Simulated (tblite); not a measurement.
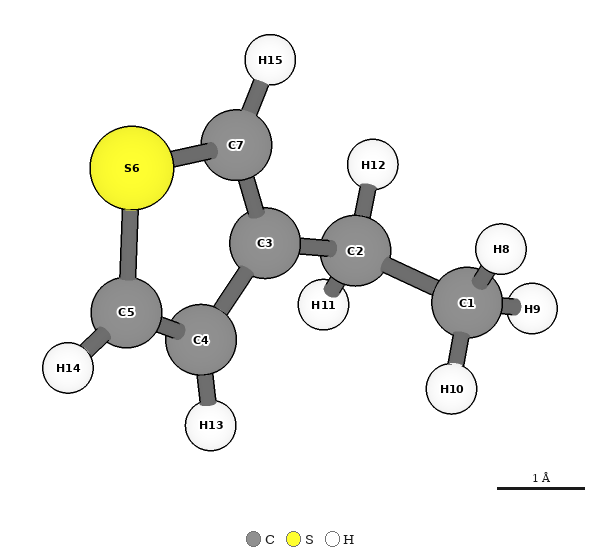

The input geometry (ball-and-stick view, seen at a tilt; atoms are numbered from 1 in the order of the input). Bond lengths as drawn: C–C 1.35 to 1.53 Å, C–H 1.07 to 1.09 Å and C–S 1.72 Å.

# Molecular dynamics of C₆H₈S

The run: molecular dynamics of C₆H₈S (3-ethylthiophene), SMILES CCc1ccsc1. Method and program: GFN2-xTB Langevin dynamics, gas phase (tblite 0.8.0).

Output
```
t/fs     T/K   E - E0/eV
     0.0    415.5     0.0000
   112.5    280.6     0.3890
   225.0    187.3     0.4499
   337.5    257.4     0.4200
   450.0    194.3     0.4521
   562.5    283.6     0.4539
   675.0    285.9     0.4643
   787.5    226.0     0.5673
   900.0    210.8     0.5197
  1012.5    234.6     0.3294
  1125.0    208.0     0.4457
  1237.5    283.1     0.4114
  1350.0    303.4     0.3520
  1462.5    354.0     0.2786
  1575.0    238.1     0.6143
  1687.5    243.2     0.5190
  1800.0    245.4     0.5838
  1912.5    240.1     0.4950
  2025.0    239.7     0.4538
  2137.5    176.5     0.3545
  2250.0    248.6     0.3924
  2362.5    204.7     0.4426
  2475.0    208.1     0.4887
  2587.5    300.2     0.5175
  2700.0    323.5     0.3018
```

Trajectory as extended XYZ (Å, eV, eV/Å), 14 of the 25 frames kept, from step=0 to step=5400
```
15
Properties=species:S:1:pos:R:3:forces:R:3 step=0 time_fs=0.0 energy=-548.40104 temperature=415.5
C    -1.9641   -0.5542   -0.1952    0.0020   0.0020   0.0010
C    -1.0858    0.3919    0.6252    0.0010   0.0000   0.0010
C     0.3263    0.3728    0.1298    0.0000   0.0000  -0.0010
C     1.2408   -0.6806    0.4004    0.0000   0.0000   0.0000
C     2.4492   -0.4951   -0.1826    0.0000   0.0020   0.0010
S     2.5129    0.9695   -1.0823    0.0000   0.0010  -0.0020
C     0.8835    1.3272   -0.6608    0.0000  -0.0010   0.0000
H    -1.9704   -0.2516   -1.2400   -0.0010  -0.0010   0.0000
H    -2.9859   -0.5412    0.1768   -0.0010   0.0010  -0.0010
H    -1.5862   -1.5723   -0.1360    0.0010   0.0020   0.0000
H    -1.1043    0.0843    1.6735   -0.0010   0.0020  -0.0010
H    -1.4821    1.4069    0.5591   -0.0010  -0.0030   0.0000
H     0.9970   -1.5325    1.0101    0.0010  -0.0010  -0.0010
H     3.3159   -1.1243   -0.1423   -0.0020  -0.0010   0.0010
H     0.4353    2.2311   -1.0234    0.0010  -0.0020   0.0010
15
Properties=species:S:1:pos:R:3:forces:R:3 step=450 time_fs=225.0 energy=-547.95115 temperature=187.3
C    -2.1100   -0.3828   -0.5244   -2.3790   0.0000  -0.8120
C    -1.1793   -0.0918    0.6260   -0.3200  -0.4690   0.4650
C     0.1560    0.0717    0.0219    0.6330   0.1820   0.8810
C     1.2772   -0.6782    0.4453   -0.4570  -0.4160  -0.7150
C     2.3736   -0.2730   -0.2049    1.7760  -0.0070  -0.3140
S     2.1443    1.0361   -1.2899   -0.0610   0.0130   0.2370
C     0.4929    1.0442   -0.8598   -0.0420  -0.3060   0.4010
H    -2.0556    0.2742   -1.4230    0.3040  -0.1870   0.9070
H    -3.1839   -0.3468   -0.2084    0.6860   0.0870  -0.0610
H    -1.9903   -1.4080   -0.9068    0.3390   0.3230   0.2520
H    -1.2327   -0.9660    1.2983    0.3440   0.0960  -0.2450
H    -1.3950    0.7473    1.3147   -0.3540   0.0560  -0.8360
H     1.2039   -1.5995    0.9820    0.0890   0.0540   0.4940
H     3.3876   -0.6157   -0.1024   -0.0360  -0.2050   0.0160
H    -0.1659    1.7953   -1.1650   -0.5210   0.7800  -0.6700
15
Properties=species:S:1:pos:R:3:forces:R:3 step=900 time_fs=450.0 energy=-547.94891 temperature=194.3
C    -2.1071   -1.2218   -0.8442    0.0690  -0.8490   0.4010
C    -1.2940   -0.5998    0.3185    1.0100  -0.6860  -1.8080
C     0.0698   -0.1761   -0.1498    1.0850   0.3880   0.2900
C     1.3141   -0.6596    0.3391   -1.0830  -2.5440   1.4130
C     2.4291   -0.2567   -0.2509   -0.7240   1.3300  -1.6100
S     2.0462    0.8945   -1.5138    0.0310  -0.1990   0.8250
C     0.3978    0.7719   -1.0526   -0.5650   0.4280  -0.9760
H    -2.3112   -0.5099   -1.6078   -0.0540   0.7850  -0.4550
H    -3.0765   -1.5541   -0.4567    0.2450  -0.0970  -0.0500
H    -1.6210   -2.0705   -1.3728   -0.0820   0.4290   0.7560
H    -1.1555   -1.2994    1.1146   -0.1310  -0.4360   0.5160
H    -1.7943    0.2651    0.6318   -0.9160   1.1190   0.6920
H     1.3351   -1.4942    1.0473    0.0360   0.4260   0.0020
H     3.3841   -0.6313   -0.2293    1.6880  -0.5060   0.4250
H    -0.2622    1.3885   -1.5984   -0.6100   0.4120  -0.4200
15
Properties=species:S:1:pos:R:3:forces:R:3 step=1350 time_fs=675.0 energy=-547.93674 temperature=285.9
C    -1.4669   -1.3332   -0.8601   -1.0470  -0.5090   0.0580
C    -0.9482   -0.3128    0.1484   -0.7130  -0.4740   0.1870
C     0.3966    0.1476   -0.3364    0.0030  -1.5910   2.1320
C     1.6348   -0.4243    0.1837   -0.3970   2.5390  -2.3720
C     2.7035    0.2230   -0.4111   -1.2930  -0.3860   0.8240
S     2.1836    1.4872   -1.4778    1.9600   0.0040  -0.2130
C     0.5840    1.1265   -1.2089   -1.1160   0.8200  -0.7800
H    -1.6543   -0.7850   -1.7825    0.5540  -0.4580  -0.2860
H    -2.4490   -1.8563   -0.6722    0.9000   0.7270   0.5000
H    -0.7109   -2.1075   -0.8744    0.0080  -0.1470  -0.8120
H    -0.8708   -0.7779    1.1326    0.1910  -0.0070   0.0400
H    -1.7080    0.4623    0.2369    0.3190   0.4640  -0.0410
H     1.5646   -1.2037    0.8660    0.4880  -0.9340   0.8410
H     3.7393    0.1513   -0.1902    0.3450  -0.2150  -0.0250
H    -0.1662    1.6742   -1.7365   -0.2020   0.1680  -0.0520
15
Properties=species:S:1:pos:R:3:forces:R:3 step=1575 time_fs=787.5 energy=-547.83373 temperature=226.0
C    -1.3278   -1.5342   -1.1110    0.5430   0.0680   1.1540
C    -0.7609   -0.4833   -0.0496   -1.7860  -1.3880  -0.9980
C     0.4317    0.2436   -0.4685    0.5410   0.5380  -0.7440
C     1.7220   -0.0509   -0.0161    0.3240   0.5610   0.0910
C     2.6904    0.7484   -0.5870   -0.5610  -1.5080   1.1070
S     1.9862    1.8482   -1.6797    2.3180   0.9600  -0.6180
C     0.4804    1.2876   -1.3643   -3.2980  -0.6950   0.2060
H    -1.6188   -1.0565   -2.0311    0.0050   0.0760  -0.1590
H    -2.1695   -2.1183   -0.6999    0.1610   0.7020  -0.0360
H    -0.5654   -2.2811   -1.2770    0.3530  -0.0270  -0.4020
H    -0.5404   -1.1103    0.8277   -0.3840   0.7590   0.0440
H    -1.5736    0.2487    0.0067    0.0160  -0.2440   0.8610
H     1.8389   -0.7035    0.8294    0.4690  -0.2730  -0.2200
H     3.7041    0.5201   -0.3286    0.3280   0.7880  -0.4890
H    -0.4284    1.7399   -1.8109    0.9710  -0.3180   0.2030
15
Properties=species:S:1:pos:R:3:forces:R:3 step=2025 time_fs=1012.5 energy=-548.07162 temperature=234.6
C    -0.8667   -1.5433   -0.6578   -0.9880  -0.6120   1.1100
C    -0.5533   -0.2959    0.2467   -1.5740  -0.5100  -0.5430
C     0.4642    0.4548   -0.5210   -1.4540   1.5220  -0.8340
C     1.8192    0.3066   -0.3668    1.5000   0.5090  -0.1440
C     2.5702    1.1232   -1.1606    0.4480  -0.3730  -0.1840
S     1.5846    2.0511   -2.2247    0.6390  -0.0840   0.2850
C     0.1972    1.3978   -1.4955    0.3300  -0.8490   0.5680
H    -1.3524   -1.2662   -1.6009    0.4570   0.1920   0.2910
H    -1.5552   -2.3182   -0.2091    0.4770   1.0380   0.0320
H     0.0437   -2.0953   -0.8293    0.3440   0.0960  -0.3240
H    -0.1855   -0.5416    1.2499    0.0030  -0.3040  -0.3760
H    -1.4992    0.3021    0.4001    0.8760  -0.4980  -0.2980
H     2.2281   -0.3444    0.3499    0.5380  -0.5910   0.6030
H     3.6520    1.1243   -1.2346   -0.4200   0.1870  -0.0170
H    -0.7100    1.6810   -1.9248   -1.1760   0.2760  -0.1700
15
Properties=species:S:1:pos:R:3:forces:R:3 step=2475 time_fs=1237.5 energy=-547.98966 temperature=283.1
C    -0.5735   -1.7441   -0.5250   -0.6820   0.4850  -0.8040
C    -0.4248   -0.4153    0.2202   -0.3730   0.8700   1.0160
C     0.2355    0.5901   -0.6516   -0.0370  -0.4770  -0.0940
C     1.6286    0.6272   -0.7695    1.0460  -0.3830   0.6560
C     2.1072    1.5693   -1.5977   -0.0660   0.4970  -0.5880
S     0.7671    2.4027   -2.3357    0.6110   0.5760  -0.5010
C    -0.3627    1.4698   -1.4813   -0.1290  -0.2420   0.5700
H    -0.9238   -1.6502   -1.6051   -0.0460   0.1900   1.5330
H    -1.1917   -2.4188    0.0445   -0.4060  -0.1500  -0.0930
H     0.3770   -2.1971   -0.6178    1.1300  -0.4460   0.0200
H     0.3035   -0.4829    1.0827   -1.0830  -0.4810  -0.5040
H    -1.4107    0.0244    0.6154    1.1800  -0.8770  -0.5780
H     2.2788    0.0002   -0.1833    0.0370  -0.1030   0.0130
H     3.1482    1.7988   -1.8139   -0.6530   0.0330  -0.0730
H    -1.4142    1.5781   -1.4495   -0.5290   0.5080  -0.5740
15
Properties=species:S:1:pos:R:3:forces:R:3 step=2925 time_fs=1462.5 energy=-548.12241 temperature=354.0
C    -0.4459   -2.1268   -0.8803   -1.5540   1.2500  -1.4650
C    -0.3480   -0.8473   -0.0510    0.7730  -0.4080   0.1000
C     0.2727    0.3368   -0.7326    0.4830   0.2210   0.6090
C     1.6385    0.7107   -0.6011    0.6360  -0.5690  -0.3790
C     1.9788    1.8867   -1.2150   -0.8340  -1.3060   0.8340
S     0.5846    2.6484   -1.8456    0.0440   0.2550  -0.2920
C    -0.3913    1.3332   -1.3539   -1.4020   0.0130  -0.6570
H    -0.8819   -1.9137   -1.8911    0.0230   0.1080   0.7320
H    -1.1265   -2.8149   -0.4112    0.1590  -0.4130   0.2600
H     0.4879   -2.5199   -1.1203    1.5180  -0.8930   0.1420
H     0.2709   -1.0887    0.8336   -0.3180   0.1940  -0.1960
H    -1.3455   -0.6104    0.2634   -0.4840   0.3590   0.2710
H     2.3607    0.0121   -0.1814   -0.1180   0.4220  -0.0060
H     2.9487    2.2869   -1.2225    0.5990   0.5910  -0.1830
H    -1.4432    1.3177   -1.6447    0.4760   0.1760   0.2290
15
Properties=species:S:1:pos:R:3:forces:R:3 step=3375 time_fs=1687.5 energy=-547.88202 temperature=243.2
C    -0.2909   -1.7133   -1.2410   -1.9700   0.2190  -0.1580
C    -0.1565   -0.8019    0.0292    0.9720  -0.8080  -0.5280
C     0.3331    0.5148   -0.4927   -0.8530   0.4530  -0.3180
C     1.7157    0.8790   -0.6253   -1.5040  -0.9340  -0.0080
C     1.8924    1.9064   -1.4585    0.4030   1.0640  -0.0250
S     0.4132    2.6086   -1.9167   -0.1520   0.9860  -0.8920
C    -0.4953    1.3950   -1.1613    0.1940  -0.6240   0.4360
H    -1.0371   -1.1172   -1.8526    0.7750  -1.0810   0.1720
H    -0.7791   -2.6816   -0.9506    0.5040   0.8070  -0.3130
H     0.5870   -1.9459   -1.8862   -0.4560   0.5610   1.0100
H     0.6718   -1.2251    0.6045   -0.3550  -0.0150   0.5020
H    -1.1193   -0.7894    0.6128    1.0470   0.1210  -0.7170
H     2.4977    0.3028   -0.2306    0.7070  -0.5420   0.4790
H     2.8024    2.4036   -1.7226    0.1080   0.0140  -0.0570
H    -1.5698    1.4158   -1.3435    0.5790  -0.2210   0.4180
15
Properties=species:S:1:pos:R:3:forces:R:3 step=3825 time_fs=1912.5 energy=-547.90609 temperature=240.1
C    -0.1927   -1.7653   -0.8436    0.0280  -0.3130  -1.3390
C    -0.4951   -0.6499    0.1867   -0.0820  -1.9640  -0.7720
C     0.0212    0.6228   -0.2748   -0.8870   1.8400  -1.1810
C     1.3651    0.9217   -0.6042    0.8160  -0.9720   1.2770
C     1.5314    2.1469   -1.1151    0.8940   0.8770  -0.5810
S     0.0937    3.0162   -1.2428   -1.4510   0.0260  -0.3100
C    -0.8124    1.6471   -0.6829    0.0410  -0.2750   0.5200
H    -0.6683   -1.4989   -1.8177    0.5840  -0.1240   0.4930
H    -0.7221   -2.6836   -0.5287    0.7050   0.2730  -0.0430
H     0.9371   -1.9520   -1.0249   -1.9750   0.3190   0.4600
H     0.0624   -1.0240    0.9955    0.5230   0.0210   1.7400
H    -1.5692   -0.6903    0.4104    0.3260   0.4180  -0.0780
H     2.2165    0.3318   -0.2518   -0.4560  -0.0190  -0.5130
H     2.3960    2.6511   -1.5231    0.0800  -0.3240   0.3690
H    -1.9071    1.6514   -0.6059    0.8530   0.2180  -0.0420
15
Properties=species:S:1:pos:R:3:forces:R:3 step=4050 time_fs=2025.0 energy=-547.94724 temperature=239.7
C    -0.0383   -1.5777   -0.9186    1.6860   0.8360   0.6640
C    -0.5901   -0.4969    0.0358   -1.7250  -0.7650   0.0290
C    -0.0656    0.8359   -0.3474   -1.3630   0.6280  -0.1510
C     1.2983    0.9842   -0.6153    1.1980   0.1260   0.4380
C     1.6127    2.2172   -1.1013    0.2260  -0.7050   0.3790
S     0.2708    3.2614   -1.1165   -0.8800  -0.2370  -0.3190
C    -0.8205    1.9682   -0.6239    2.6640  -0.5520   0.0550
H     0.0548   -1.1360   -1.9269   -0.3760  -0.6700   0.4570
H    -0.5222   -2.5175   -0.8388   -1.1250  -0.4310  -0.4000
H     0.9769   -1.8665   -0.5906   -0.0230   0.4900  -0.2270
H    -0.4068   -0.7085    1.1071    0.2300  -0.0620  -0.5180
H    -1.7133   -0.5211   -0.0681    0.8330   0.2300   0.0830
H     2.0683    0.2526   -0.3011   -0.7340   0.4800  -0.6550
H     2.5877    2.4704   -1.4458    0.1640   0.5540   0.0150
H    -1.8487    2.1526   -0.5674   -0.7740   0.0800   0.1510
15
Properties=species:S:1:pos:R:3:forces:R:3 step=4500 time_fs=2250.0 energy=-548.00862 temperature=248.6
C    -0.0502   -1.6308   -1.4186    0.1070  -0.1950  -0.3720
C    -0.6279   -0.5595   -0.4969   -0.8690   0.2470   0.4910
C    -0.0356    0.7716   -0.7832   -0.4330   1.7420  -0.8230
C     1.3898    0.9816   -0.8972   -1.2500   0.0570   0.5910
C     1.6765    2.2583   -1.2243    0.3100   0.2670  -0.2960
S     0.2806    3.2204   -1.5022    0.1010   0.2930  -0.0760
C    -0.7757    1.9270   -1.1346    2.4570  -2.1290   0.7470
H    -0.5656   -1.7091   -2.4011    0.3360   0.3980   0.6670
H    -0.2879   -2.5114   -0.8670    0.2640  -1.1710  -0.0810
H     1.0439   -1.5642   -1.6132   -0.8930   0.0570   0.3450
H    -0.5207   -0.8275    0.6003    0.3160   0.1980  -1.1070
H    -1.7348   -0.5376   -0.6529    0.6690   0.1410   0.0420
H     2.1458    0.2640   -0.6170   -0.2310   0.0050  -0.1540
H     2.6534    2.6798   -1.3829   -0.1220   0.0800   0.0370
H    -1.8138    2.0720   -1.1425   -0.7620   0.0090  -0.0110
15
Properties=species:S:1:pos:R:3:forces:R:3 step=4950 time_fs=2475.0 energy=-547.91233 temperature=208.1
C    -0.2611   -1.8339   -1.6879    0.5710  -0.4980   0.4120
C    -0.0635   -0.8274   -0.5906    0.1940   0.4470  -0.1620
C     0.2207    0.5536   -1.1110   -1.2980   0.3550  -0.1480
C     1.4580    1.2458   -1.0650   -0.2710  -1.2390   1.1420
C     1.3280    2.5483   -1.3285   -1.5240  -0.6780  -0.7690
S    -0.2438    2.8978   -1.8989   -0.0410   2.2140  -0.5020
C    -0.8113    1.3764   -1.5876    0.6980  -2.2880   0.7130
H    -0.9416   -1.5411   -2.4175   -1.5410   0.8120  -0.9610
H    -0.5768   -2.7660   -1.2901   -0.4110  -0.8550   0.5020
H     0.6117   -2.0348   -2.2364    1.6020  -0.1380  -0.5280
H     0.6863   -1.1495    0.1180    0.5610  -0.0640  -0.0400
H    -0.9757   -0.8210   -0.0332   -0.8120   0.3390   0.4470
H     2.3600    0.8360   -0.6404   -0.0390  -0.1870  -0.1780
H     2.0399    3.2622   -1.4089    1.8130   1.8240  -0.0830
H    -1.8569    1.1425   -1.7620    0.5000  -0.0430   0.1560
15
Properties=species:S:1:pos:R:3:forces:R:3 step=5400 time_fs=2700.0 energy=-548.09927 temperature=323.5
C    -0.3886   -1.8339   -1.5629   -0.4430   0.8430  -1.1600
C    -0.4153   -0.6359   -0.6141   -0.0640   0.7290   0.6420
C    -0.1483    0.6964   -1.2992    0.4040   0.0820   0.2730
C     1.1718    1.2470   -1.3594    1.0380  -1.3340   0.5420
C     1.2538    2.4486   -1.9414   -0.3420   1.2220  -0.1660
S    -0.3122    3.0452   -2.4382    0.2220  -0.7890   0.5480
C    -1.0281    1.6037   -1.7867   -1.4210  -0.3590  -0.4370
H    -1.2262   -1.8441   -2.2712   -0.2600   0.1510   0.4350
H    -0.3735   -2.7816   -1.0708    0.1350  -0.3580   0.4450
H     0.4581   -1.7365   -2.2457    0.3290  -0.1240   0.4090
H     0.4089   -0.7510    0.1031   -0.0320  -0.1320  -0.1020
H    -1.3257   -0.5303    0.0354    0.4090  -0.3840  -0.9130
H     2.0655    0.6926   -0.9791   -0.9320   0.6180  -0.3710
H     2.0583    3.1673   -1.9841    0.0240  -0.4320  -0.1790
H    -2.1204    1.4519   -1.8710    0.9320   0.2650   0.0340
```

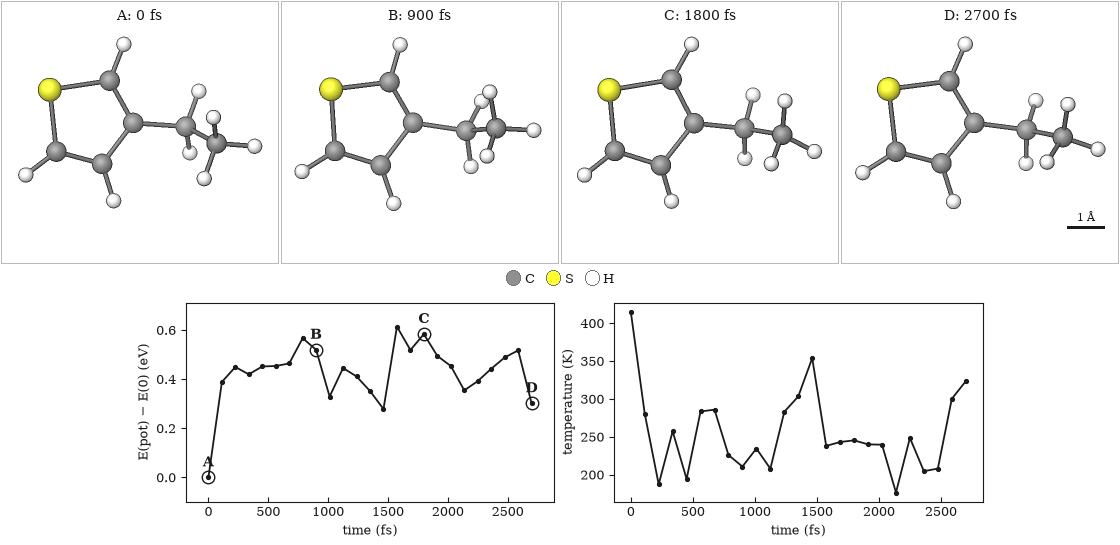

Frames of the molecular dynamics (ball-and-stick, seen on its broad side) above the curves, on which the letters mark them. The trajectory kept here has 25 frames over 2700 fs. The temperature starts at 416 K, ranges from 176 to 416 K and averages 256 K over the second half. The potential energy ends 0.302 eV above its first value. After an unweighted best fit of the last frame on the first, the root-mean-square displacement is 0.25 Å, and H8 has moved furthest (0.43 Å).

This output came from the following input.

Input
```
{"job": {"dt": 0.5, "steps": 5000, "equilibration": 400, "friction": 0.005, "h_mass": 6.0, "temperature": 300, "xc": "GFN2-xTB", "basis": "xTB", "kind": "md"}, "charge": 0, "multiplicity": 1}
C     -1.964052    -0.554152    -0.195180
C     -1.085782     0.391894     0.625240
C      0.326255     0.372767     0.129751
C      1.240810    -0.680558     0.400373
C      2.449227    -0.495052    -0.182635
S      2.512916     0.969483    -1.082257
C      0.883522     1.327182    -0.660773
H     -1.970355    -0.251553    -1.239965
H     -2.985890    -0.541206     0.176767
H     -1.586156    -1.572305    -0.136036
H     -1.104281     0.084299     1.673491
H     -1.482053     1.406941     0.559120
H      0.996994    -1.532521     1.010103
H      3.315927    -1.124319    -0.142268
H      0.435262     2.231058    -1.023380
```

The first line tells a small driver script what to run in tblite; the rest is the geometry in Å.

Run as:
```bash
OMP_NUM_THREADS=1 python <driver script> task.json out
```

Results in brief

| quantity | value |
| --- | --- |
| outcome | finished |
| mean temperature over the second half | 256 K |
| trajectory | 25 frames kept, 2700 fs |
| hardware | 1 CPU thread, shared host |
| wall time | 28 s |
| peak memory | 0.4 GiB |

Hardware: one thread of Arm Neoverse V1. The machine was shared with other jobs.
